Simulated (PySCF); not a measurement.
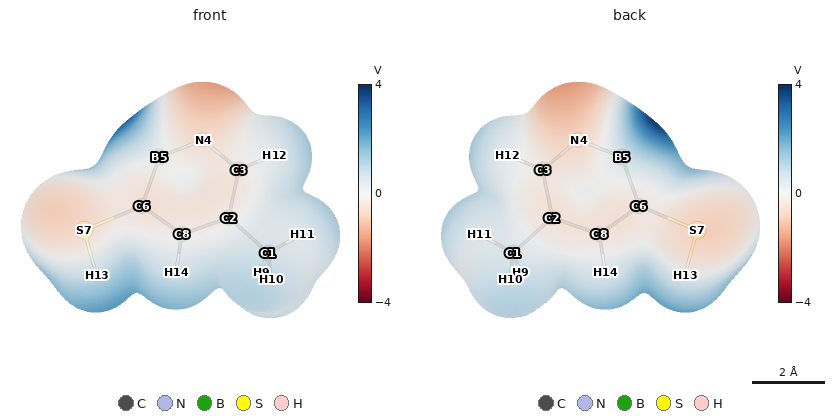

Figure 1: C5H6BNS (SMILES Cc1cnbc(S)c1). The electrostatic potential painted on the density surface at 0.004 e/bohr³, seen from the front and from behind; red is negative and blue positive.

Geometry: GFN2-xTB.

These are results of PBE0/pcSseg-1, SCF density, gas phase, non-relativistic (PySCF 2.14.0), not measurements.

```xyz
14

C    -1.7635    0.9053   -0.2788
C    -0.6384   -0.0888   -0.3148
C    -0.8858   -1.4390   -0.5021
N     0.1394   -2.2857   -0.5288
B     1.3563   -1.8164   -0.3764
C     1.8176   -0.4423   -0.1696
S     3.4407    0.2238    0.0406
C     0.6819    0.3664   -0.1566
H    -1.7554    1.4605    0.6582
H    -1.6684    1.6213   -1.0944
H    -2.7203    0.3996   -0.3734
H    -1.8862   -1.8336   -0.6280
H     3.0599    1.4967    0.1720
H     0.8215    1.4318   -0.0122
```

### Where is the surface potential most negative and most positive?

The most negative region (about −1.6 V) lies over N4, the most positive (about +3.4 V) over B5. N4 is a likely acceptor of a hydrogen bond.

Time and hardware: the PBE0/pcSseg-1 NMR shielding run behind this (14 atoms in its input) needed 26 s (wall time) on one thread of Arm Neoverse V2, with a peak memory of 0.79 GiB. The host was shared, so the time is rough.
